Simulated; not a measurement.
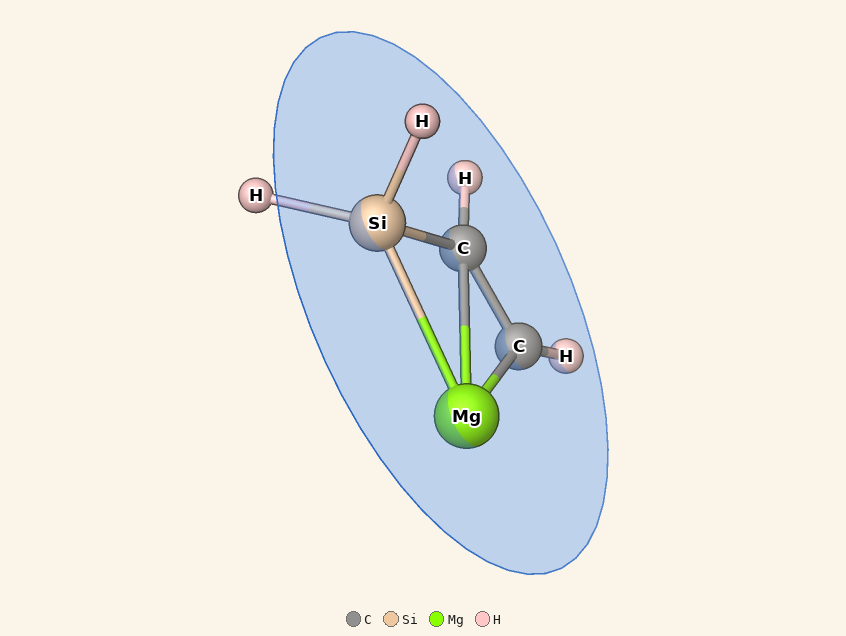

All proper rotation axes (lines) and mirror planes (discs) of the structure are drawn in. Depth is shown by fading: the farther an atom, the more it takes the colour of the background. Computed geometry: PBE0-D4/def2-TZVP optimisation. No frequency run is at hand to confirm it as a minimum.

Q: Name the symmetry elements and the point group.

A: It has 1 mirror plane. Point group Cs. The group has 2 operations. The geometry is achiral, and symmetry allows a dipole moment.

The PBE0-D4/def2-TZVP run behind this (8 atoms in its input) took 38 s of wall time on 2 threads of Intel Xeon Platinum 8175M. The host was shared with other jobs. The program was a development build.
